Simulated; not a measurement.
## Moving the knobs of a GW run on SnS (puckered monolayer (GeS type))

Aim: change settings of a G0W0 run on SnS (puckered monolayer (GeS type)) and see what moves.

Calculated with an electronic-structure code; G0W0 on PBE, plane waves, PAW; PAW set soft_1.

### Step 1. The starting structure

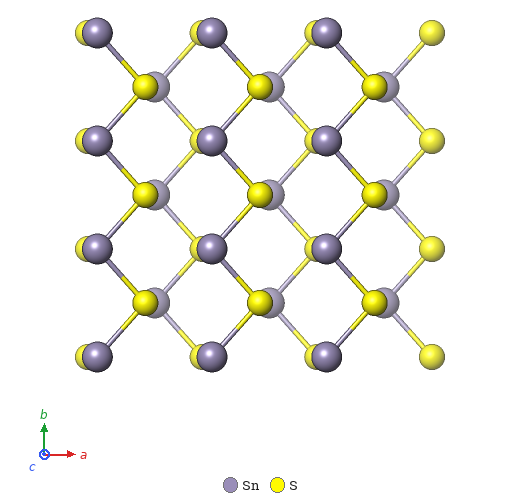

Start, viewed from above; tin purple, sulfur yellow. 3×3×1 cells are drawn. Some periodic images of atoms are drawn too.

The cell holds 4 atoms: 2 Sn and 2 S. Its edges and angles: a = 4.320 Å, b = 4.069 Å, c = 28.900 Å, α = 90.0°, β = 90.0°, γ = 90.0°. Vacuum lies along c.

Structure file:

```cif
data_structure
_symmetry_space_group_name_H-M 'P 1'
_symmetry_Int_Tables_number 1
_cell_length_a 4.3205
_cell_length_b 4.0692
_cell_length_c 28.9000
_cell_angle_alpha 90.000
_cell_angle_beta 90.000
_cell_angle_gamma 90.000
_cell_volume 508.08
loop_
_atom_site_label
_atom_site_type_symbol
_atom_site_fract_x
_atom_site_fract_y
_atom_site_fract_z
_atom_site_occupancy
Sn1 Sn 0.09083 0.00000 0.54940 1
S2 S 0.50917 0.50000 0.53949 1
Sn3 Sn 0.59083 0.50000 0.45060 1
S4 S 0.00917 0.00000 0.46051 1
```

The structure was relaxed with PBE. The runs that relaxed it are not among those shown. The Coulomb interaction is cut off across the vacuum.

### Step 2. The base run: 6×6×1 mesh, 618 empty bands, screening to 66 eV, PAW set soft_1 files

G0W0 replaces the xc potential by the self-energy, built once from these orbitals. Only a window of levels is corrected, while the sums run over the empty bands that the input names. This step takes PAW set soft_1 files.

input.yaml

```yaml
crystal:
  lattice:
    - [4.3204508104, 0.0, 0.0]
    - [0.0, 4.0691825587, 0.0]
    - [0.0, 0.0, 28.9]
  atoms:
    - { symbol: Sn, position: [0.0908277347, 0.0, 0.5493974955] }
    - { symbol: S, position: [0.5091722653, 0.5, 0.5394904104] }
    - { symbol: Sn, position: [0.5908277347, 0.5, 0.4506025045] }
    - { symbol: S, position: [0.0091722653, 0.0, 0.4605095896] }
  periodic: [true, true, false]
kpoints:
  mp_grid: { grid: [6, 6, 1] }
hamiltonian:
  xc: pbe
  pseudopotentials: { kind: paw, paw: { folder: soft_1 } }
scf:
  occupations: { method: fixed }
gw:
  n_empty_bands: 618
  ecut_chi: 66.0
  qp_bands: [v2, c2]
  qp_kpoints: band_edges
  screening: { model: contour_deformation }
```

Run with:

```console
$ dft run input.yaml --threads 3 --pin off --max-ram 92160MiB --backend cuda --events-out ev --progress --plain --runs-dir out --devices 1 --max-vram 13GiB
```

Numbers of over 12 decimals in the logs are rounded to 6 here.

The log of the run:

```text
GPUs: using 1 of 1 available (devices: 1).
Engine: dft, x86_64-unknown-linux-gnu
Pseudopotentials: kind: paw
Pseudopotential: Sn, paw, valence charge 14, recommended cutoff 420 eV (normal), soft_1/Sn.paw
Pseudopotential: S, paw, valence charge 6, recommended cutoff 420 eV (normal), soft_1/S.paw
Functional definition: PBE
  parameter kappa = 0.804
  parameter beta = 0.066725
  exchange = pbe_x(kappa = kappa, mu = beta*pi^2/3)
  correlation = pbe_c(beta = beta)
device memory: the entry about to start is reckoned to put 2.4 GiB on a device that reports 71.4 GiB free (of which the cap on the GPU budget leaves the run 13.0 GiB)
GPU FFT provider: cuFFT
GPU libraries: cuBLAS 13.8.2, cuFFT 12.4.0, cuSOLVER 12.3.4
Crystal: 4 atoms, lattice volume = 508.082 Å³
Basis set: ecut = 420 eV, 9895 PW (Γ)
Bands: 24, of which v1, the nominal top of the filled ones, is band 20 counted from 1 (19 counted from 0)
Symmetry: 4 space group operations
Space group: Pmn21 (ITA 31), of the structure as read, at distance tolerance 8.0e-5 Å
k-points: 16 of 36 (time reversal used)
Non-local potential: Sn, projectors of the file, l = 0: 2, l = 1: 2, l = 2: 2, l = 3: 1
Non-local potential: S, projectors of the file, l = 0: 2, l = 1: 2, l = 2: 1
PAW form: soft (Blöchl's): semilocal exchange-correlation on the pseudo side does not see the compensation charge
PAW one-centre angular grid: Sn, 590 points (default); XC on 64 Gauss nodes
PAW one-centre angular grid: S, 110 points (default); XC on 64 Gauss nodes
Initial density: superposition of atomic densities (neutral atoms: chi_scale 0, normalization atom)
Initial wavefunctions: pseudopotential atomic-orbital guess
GPU buffer pool allocated for 180000 grid points (all kernels)
GPU transforms: local potential and band sums: pruned to the plane-wave sphere, on 30×27×200
Functional: x = pbe(κ = 0.804, μ = 0.219515), c = pbe(β = 0.066725)
SCF iter   1: F=—  HF=-13855.232030 eV  |F-HF|=—  |Δ(HF+E_count)|=         —  Δρ=1.66e-2  dr2=3.21e0  ethr=3.10e-3  ⟨swp⟩=8.0  Hψ=2518  notcnv=0  defer=27
preconditioner: auto → Resta (q_TF=auto, 1.786 Å⁻¹)  ε∞=1.4  [insulator: Δε(μ)=2.267 eV  Ē_g=15.905 eV  n_scr=52 (ndim 8)  ℏωp=10.4 eV  f_vac=0.739  ε∞_Penn≈1.4  vacuum switching on, ρ_ref=1.8e-2 e/Å³]
SCF iter   2: F=—  HF=-13854.426736 eV  |F-HF|=—  |Δ(HF+E_count)|=   8.05e-1  Δρ=7.88e-3  dr2=3.71e-1  ethr=3.10e-3  ⟨swp⟩=4.1  Hψ=857  notcnv=0  defer=30
SCF iter   3: F=—  HF=-13854.353740 eV  |F-HF|=—  |Δ(HF+E_count)|=   7.30e-2  Δρ=3.42e-3  dr2=4.99e-2  ethr=9.27e-4  ⟨swp⟩=3.9  Hψ=839  notcnv=0  defer=32
SCF iter   4: F=—  HF=-13854.356869 eV  |F-HF|=—  |Δ(HF+E_count)|=   3.13e-3  Δρ=8.67e-4  dr2=6.84e-3  ethr=1.25e-4  ⟨swp⟩=3.8  Hψ=797  notcnv=0  defer=32
[...]
E_local      = -48497.115755  (includes V_loc(G=0)·N_el)
  E_nonlocal   = 359.195459
  E_hartree    = 23939.162667
  E_xc         = -427.901059
  E_vxc        = -323.110075  (∫ρ·V_xc dr)
  E_paw        = -9953.096524  (= ΣΔE_a)
  E_vpaw       = -661.963050  (= ΣTr[D̂ρ^β])
  E_aug_tail   = 0.000590  (compensation charges beyond the density's cutoff)
  E_ewald      = 20184.054487
  E_smearing   = -0.000000  (= −TS)
  E_closure    = -0.000000  (closes the sum)
  Σ components = -13854.356238   (vs F -13854.356238, Δ=0.00e0)
--- Band table (eV; the first three rows and the last of 16) ---
  k-point 0: bands = [... 16 lower, -7.5982, -6.3411, -6.3226, -4.8020, -2.9240, -1.2382 (-1.2381°), -0.8404, -0.5450]
  k-point 1: bands = [... 16 lower, -7.3656, -6.3220, -5.8133, -4.9499, -2.7041, -1.5020 (-1.5020°), -0.9231, -0.8579]
  k-point 2: bands = [... 16 lower, -6.8547, -6.2531, -5.3142, -5.0768, -2.9156, -2.0619, -1.7564, -1.5888]
  k-point 15: bands = [... 16 lower, -7.8349, -7.8349, -6.0969, -6.0969, -1.0131, -1.0131, -0.1390, -0.1390]
  ° read free of the cell's end (the report's vacuum.weakly_bound_levels)
--- G₀W₀: contour deformation, 6 samples at zero and on the imaginary axis and 1 off it, 36 q-points, 618 empty bands' worth ---
  eigenvalues of the whole cell's RPA ε∞ on this k-mesh (on a slab, of 1 + 4πα/V) = 1.1759, 3.1287, 3.1569; static W/v taken at q = 0 is 0.529410
  gw.qp_kpoints: band_edges: 12 of 16 stored k-points solved, in 1 pass; an edge of the gap read off the rows below is read off those points alone
    valence top: of the k-points left out ik 10 came nearest to being solved in a further pass, in band 20 (counted from 1, as in the quasiparticle table): it holds the edge there only if its correction is more favourable than any solved in that band by at least 0.676 eV; those differ by 0.147 eV
    conduction bottom: of the k-points left out ik 10 came nearest to being solved in a further pass, in band 21 (counted from 1, as in the quasiparticle table): it holds the edge there only if its correction is more favourable than any solved in that band by at least 0.619 eV; those differ by 0.113 eV
    ik  band        ε_KS         Σx   Σc(E_QP)       V_xc       Z   E_QP_lin       E_QP  E_QP is
     0    19     -6.3226   -16.7336     2.3500   -13.8715  0.6943    -6.8459    -6.8347  root
     0    20     -4.8020   -17.1561     1.5750   -15.1090  0.7209    -5.2808    -5.2741  root
     0    21     -2.9240    -5.3915    -2.9347    -8.7079  0.7689    -2.5383    -2.5424  root
     0    22     -1.2382    -6.1986    -3.7423   -10.3499  0.7476    -0.8245    -0.8291  root
     1    19     -5.8133   -16.5174     1.7278   -14.3081  0.7136    -6.3030    -6.2948  root
     1    20     -4.9499   -16.7882     1.5524   -14.7344  0.7210    -5.4591    -5.4512  root
     1    21     -2.7041    -5.5363    -3.0128    -8.9556  0.7659    -2.2927    -2.2975  root
     1    22     -1.5020    -7.8500    -3.5971   -11.9870  0.7342    -0.9523    -0.9622  root
[...]
13    19     -5.2514   -15.8519     1.2750   -14.0890  0.7250    -5.7466    -5.7393  root
    13    20     -5.2514   -15.8519     1.2750   -14.0890  0.7250    -5.7466    -5.7393  root
    13    21     -2.3352    -7.8033    -3.2324   -11.5300  0.7520    -1.8337    -1.8409  root
    13    22     -2.3352    -7.8033    -3.2324   -11.5300  0.7520    -1.8337    -1.8409  root
[key lines of the parts left out:]
SCF converged after 8 iterations
Free energy (F): -13854.356238 eV
Fermi energy:    -4.764331 eV
```

The job ended after 60 s (1 × NVIDIA H100 80GB HBM3 (shared by 6 runs) with 3 threads of AMD EPYC 7R13 (Zen 3), shared host; peak memory 3.7 GiB; 1.7 min of CPU time).

This step gave:

```
bands summed                                 : 638
plane waves in the screening matrix          : 591
q-points in the mesh                         : 36
G0W0 gap on the mesh                         : 2.611 eV
k of the valence top                         : 0.3333, 0, 0
k of the conduction bottom                   : 0, 0, 0
starting gap on the mesh                     : 1.840 eV
Z at the valence top                         : 0.7294
Z at the conduction bottom                   : 0.7689
least direct G0W0 gap on the computed points : 2.732 eV
```

The gap on the mesh goes from 1.84 eV to 2.61 eV, a correction of +0.77 eV. Between the two edge states, bare exchange in place of the xc potential would open the gap by 4.84 eV, and correlation takes back 4.07 eV.

### Step 3. Variant: frequency model

input.yaml, as its differences from that of step 2:

```diff
@@ -23,2 +23,2 @@
   qp_kpoints: band_edges
-  screening: { model: contour_deformation }
+  screening: { model: godby_needs }
```

The log of the run:

```text
GPUs: using 1 of 1 available (devices: 1).
[...]
GPU FFT provider: cuFFT
GPU libraries: cuBLAS 13.8.2, cuFFT 12.4.0, cuSOLVER 12.3.4
Crystal: 4 atoms, lattice volume = 508.082 Å³
Basis set: ecut = 420 eV, 9895 PW (Γ)
Bands: 24, of which v1, the nominal top of the filled ones, is band 20 counted from 1 (19 counted from 0)
[... 1 set-up line as in the run before ...]
[...]
k-points: 16 of 36 (time reversal used)
[...]
GPU buffer pool allocated for 180000 grid points (all kernels)
[...]
SCF iter   1: F=—  HF=-13855.232030 eV  |F-HF|=—  |Δ(HF+E_count)|=         —  Δρ=1.66e-2  dr2=3.21e0  ethr=3.10e-3  ⟨swp⟩=8.0  Hψ=2518  notcnv=0  defer=27
[...]
SCF iter   8: F=-13854.356238 eV  HF=-13854.356238 eV  |F-HF|=6.17e-8  |Δ(HF+E_count)|=   7.56e-7  Δρ=5.24e-6  dr2=9.21e-8  ethr=2.50e-10  ⟨swp⟩=13.9  Hψ=2368  notcnv=0
SCF 1 converged in 8 iterations: F = -13854.356238 eV  dr2 = 9.21e-8
[...]
NSCF: frozen V_eff on 16 k-points, pencils in batches of 32, up to order 96
[...]
NSCF: frozen V_eff on 16 k-points
G₀W₀ screening: q 1/16
[... further progress lines ...]
SCF converged after 8 iterations
Free energy (F): -13854.356238 eV
[...]
Internal energy: -13854.356238 eV  (E = F + TS)
E sigma→0 (E₀):  -13854.356238 eV
Fermi energy:    -4.764331 eV
[...]
--- Band table (eV; the first three rows and the last of 16) ---
  k-point 0: bands = [... 16 lower, -7.5982, -6.3411, -6.3226, -4.8020, -2.9240, -1.2382 (-1.2381°), -0.8404, -0.5450]
  k-point 1: bands = [... 16 lower, -7.3656, -6.3220, -5.8133, -4.9499, -2.7041, -1.5020 (-1.5020°), -0.9231, -0.8579]
  k-point 2: bands = [... 16 lower, -6.8547, -6.2531, -5.3142, -5.0768, -2.9156, -2.0619, -1.7564, -1.5888]
  k-point 15: bands = [... 16 lower, -7.8349, -7.8349, -6.0969, -6.0969, -1.0131, -1.0131, -0.1390, -0.1390]
  ° read free of the cell's end (the report's vacuum.weakly_bound_levels)
--- G₀W₀: ω_p = 25.0320 eV, 36 q-points, 618 empty bands' worth ---
[...]
GN-PPA: 6106680/13784587 pairs with Re ω̃² < 0 across q-mesh
[...]
0    19     -6.3226   -16.7336     2.2652   -13.8715  0.7488    -6.9238    -6.9195  root
     0    20     -4.8020   -17.1561     1.5505   -15.1090  0.7617    -5.3011    -5.2986  root
     0    21     -2.9240    -5.3915    -2.9451    -8.7079  0.8074    -2.5514    -2.5528  root
     0    22     -1.2382    -6.1986    -3.7459   -10.3499  0.7898    -0.8310    -0.8327  root
     1    19     -5.8133   -16.5174     1.6811   -14.3081  0.7591    -6.3447    -6.3415  root
     1    20     -4.9499   -16.7882     1.5202   -14.7344  0.7627    -5.4865    -5.4835  root
     1    21     -2.7041    -5.5363    -3.0173    -8.9556  0.8052    -2.3003    -2.3020  root
     1    22     -1.5020    -7.8500    -3.5570   -11.9870  0.7820    -0.9187    -0.9221  root
[...]
13    19     -5.2514   -15.8519     1.2400   -14.0890  0.7657    -5.7770    -5.7744  root
    13    20     -5.2514   -15.8519     1.2400   -14.0890  0.7657    -5.7770    -5.7744  root
    13    21     -2.3352    -7.8033    -3.2213   -11.5300  0.7892    -1.8271    -1.8298  root
    13    22     -2.3352    -7.8033    -3.2213   -11.5300  0.7892    -1.8271    -1.8298  root
```

Elapsed: 90 s, on 1 × NVIDIA H100 80GB HBM3 (shared by 6 runs) with 3 threads; peak memory 4.2 GiB; 3.1 min of CPU time.

The G0W0 gap on the mesh is 2.609 eV.

Against the base:

```
        setting                 base       variant
frequency model  contour deformation  plasmon pole
```

```
                                    quantity  variant   base
                    starting gap on the mesh    1.840  1.840
                        G0W0 gap on the mesh    2.609  2.611
least direct G0W0 gap on the computed points    2.746  2.732
                        Z at the valence top    0.765  0.729
                  Z at the conduction bottom    0.807  0.769
```

### Step 4. Outcome

```
base            : 2.61 eV, 60 s
frequency model : 2.61 eV, 90 s
```

**Reading.** Frequency model: the gap moves by −0.002 eV. All runs here use a coarse mesh and modest cutoffs; they test settings and are not final values. The mesh in the plane is coarse for a sheet; gap and any exciton binding can still move on denser ones. The many-body steps are scalar-relativistic: spin-orbit coupling is not in them.

[Paths, hosts, dates, memory and timing lines, banners, echoed tables and standing remarks are left out of the program output.]

[Logs are printed without paths, hosts, clocks, repeated set-up lines and the standing remarks that a program may print on its own settings, such as how far it seeks lower states.]

[Runs of the session that timed out or met a known fault of the program may be left out.]

[Cells called generated may have been cut or substituted from an entry of the Crystallography Open Database or the Materials Project.]

[Hosts, paths, dates, database ids (printed as entryN), source tags and the programs' standing remarks are cut or masked in the printed files.]
